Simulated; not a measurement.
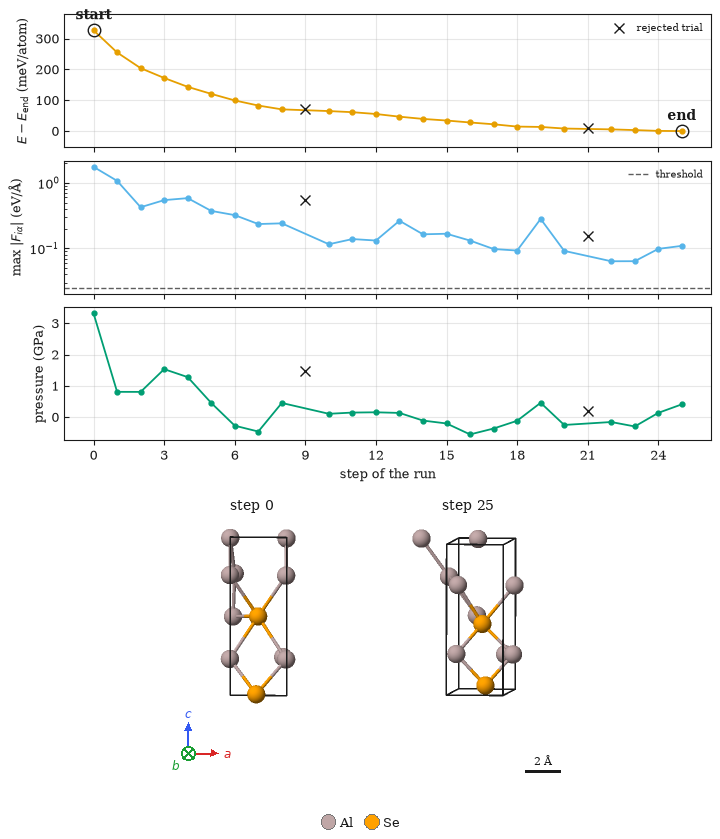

First and last geometry of a relaxation of crystalline Al3Se (a generated structure, set up in P1) (coarse preliminary run), with the history of the run. The picture is a ball-and-stick view of the cell of the calculation, seen along the b axis.

All numbers below come from DFT PBE, scalar-relativistic, plane waves, PAW.

Input file:
```yaml
crystal:
  lattice:
    - [0.0280347453, -0.0182941796, -3.2810746806]
    - [2.5580174497, -4.4775907272, -0.048533239]
    - [-7.9683297871, -4.647491885, 0.0425980265]
  atoms:
    - { symbol: Al, position: [-0.008139551, 0.2692531885, 0.7593244683] }
    - { symbol: Al, position: [-0.0611725346, 0.7603719775, 0.2437889216] }
    - { symbol: Al, position: [1.0477986169, 0.9622694634, 0.4975916399] }
    - { symbol: Al, position: [0.9984493794, 0.4997262286, 0.9942743048] }
    - { symbol: Al, position: [1.0774612858, 0.7990294983, 0.7696506865] }
    - { symbol: Al, position: [-0.0084199383, 0.2357210412, 0.2289167067] }
    - { symbol: Se, position: [0.4943559934, 0.4526680117, 0.4997544636] }
    - { symbol: Se, position: [0.4596667484, 0.0209605907, 0.0066988086] }
basis:
  ecutwfc: 420
kpoints:
  mp_grid: { grid: [6, 4, 4] }
hamiltonian:
  xc: pbe
scf:
  occupations: { method: gaussian, width: 0.2 }
  lower_state_search: "off"
output:
  forces: true
  stress: true
  eigenvalues: true
relax:
  adjacent_minimum: "off"
  f_tol: 0.025
  max_steps: 60
  cell: { stress_tol: 0.25 }
```

Launched with:
```bash
dft run input.yaml --threads 1 --pin off --max-ram 2048MiB --backend cpu --events-out ev --progress --plain --runs-dir out
```

> Read the history and describe the run.

The run was cut off at its time limit before the relaxation converged, so the last structure is only a point on the way. Al4 moves most relative to the cell: 1.96 Å along [−3 1 0]. Largest moves by element: Al 1.96 Å, Se 1.45 Å. The volume changes by +0.8 %, with a 3.281 → 3.344 Å (+1.9 %), b 5.157 → 5.618 Å (+8.9 %), c 9.225 → 8.831 Å (−4.3 %), α 89.5° → 81.4°, β 90.5° → 89.6°, γ 88.9° → 73.7°. Some distances before and after: Al4–Se8 3.112 → 5.752 Å, Al5–Se8 2.777 → 5.103 Å, Al1–Al4 2.481 → 4.250 Å, Al4–Se8 (another image) 2.873 → 4.237 Å. Bond angles that change, for instance: Al5–Al3–Al6 168.7° → 123.3°, Al1–Al5–Al4 55.2° → 94.7°, Al2–Al3–Al5 137.2° → 105.1°. The space group stays P1 (No. 1). After 23 accepted moves (25 points after the start) the energy has fallen by 327 meV per atom. Largest force component: 1.8 eV/Å at the start, 0.11 eV/Å at the end. The pressure goes from 3.32 to 0.41 GPa. The line search rejected the trial steps at points 9, 21 of the run. Cost: 5.3 min on 1 thread of Intel(R) Xeon(R) 6975P-C (Granite Rapids), with other jobs on the host, peak memory 0.55 GiB.
